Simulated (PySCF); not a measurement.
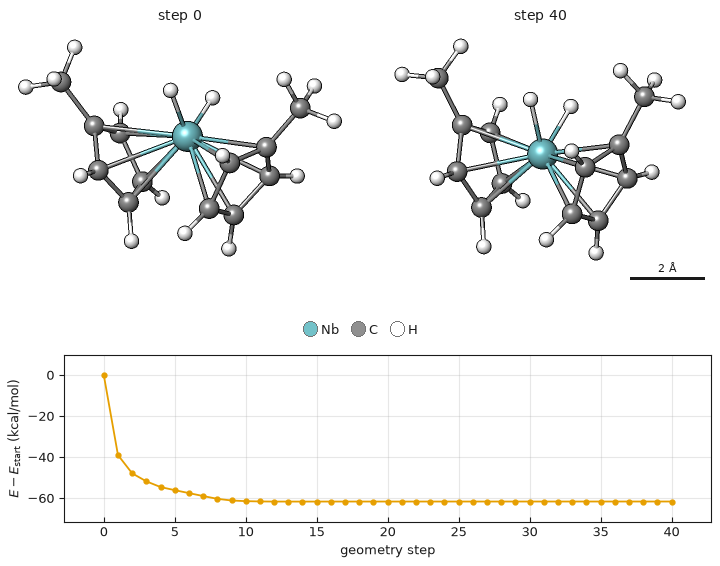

First and last geometry of a relaxation of C$_{12}$H$_{16}$Nb (multiplicity 2), with the history of the run. The picture is a ball-and-stick view, seen at a tilt.

The start comes from GFN2-xTB. Its atoms were then displaced at random by about 0.03 Å.

Computed with PySCF, PBE0-D3(BJ)/def2-SVP geometry optimisation, gas phase. 

Q: What do the curves and the structures tell?

A: The relaxation stopped without meeting its thresholds, so the last structure isn't shown to be converged. The atom that moves furthest after the best rigid fit is an H atom (0.80 Å). By element the largest moves are H 0.80 Å, C 0.58 Å, Nb 0.50 Å. Among the contacts that change: C–Nb 2.654 → 2.418 Å, C–Nb 2.597 → 2.378 Å, C–Nb 2.615 → 2.399 Å, H–Nb 1.592 → 1.758 Å. Bond angles that change, for instance: Nb–C–H 132.7° → 120.7°, Nb–C–H 128.2° → 119.6°, H–C–H 100.0° → 108.2°. The energy falls by 61.6 kcal/mol in 40 geometry steps. Cost: 87 min on 1 thread of Arm Neoverse V1, with other jobs on the host.

```json
{"step": "0", "E − E(0), kcal/mol": "0.00"}
{"step": "1", "E − E(0), kcal/mol": "-39.01"}
{"step": "2", "E − E(0), kcal/mol": "-47.92"}
{"step": "3", "E − E(0), kcal/mol": "-51.82"}
{"step": "4", "E − E(0), kcal/mol": "-54.60"}
{"step": "5", "E − E(0), kcal/mol": "-56.11"}
{"step": "6", "E − E(0), kcal/mol": "-57.55"}
{"step": "7", "E − E(0), kcal/mol": "-58.98"}
{"step": "8", "E − E(0), kcal/mol": "-60.34"}
{"step": "9", "E − E(0), kcal/mol": "-61.15"}
{"step": "10", "E − E(0), kcal/mol": "-61.46"}
{"step": "12", "E − E(0), kcal/mol": "-61.67"}
{"step": "13", "E − E(0), kcal/mol": "-61.68"}
{"step": "15", "E − E(0), kcal/mol": "-61.67"}
{"step": "16", "E − E(0), kcal/mol": "-61.66"}
{"step": "18", "E − E(0), kcal/mol": "-61.66"}
{"step": "19", "E − E(0), kcal/mol": "-61.66"}
{"step": "21", "E − E(0), kcal/mol": "-61.66"}
{"step": "23", "E − E(0), kcal/mol": "-61.66"}
{"step": "24", "E − E(0), kcal/mol": "-61.66"}
{"step": "26", "E − E(0), kcal/mol": "-61.66"}
{"step": "27", "E − E(0), kcal/mol": "-61.65"}
{"step": "29", "E − E(0), kcal/mol": "-61.65"}
{"step": "31", "E − E(0), kcal/mol": "-61.65"}
{"step": "32", "E − E(0), kcal/mol": "-61.65"}
{"step": "34", "E − E(0), kcal/mol": "-61.65"}
{"step": "35", "E − E(0), kcal/mol": "-61.65"}
{"step": "37", "E − E(0), kcal/mol": "-61.65"}
{"step": "38", "E − E(0), kcal/mol": "-61.65"}
{"step": "40", "E − E(0), kcal/mol": "-61.64"}
```
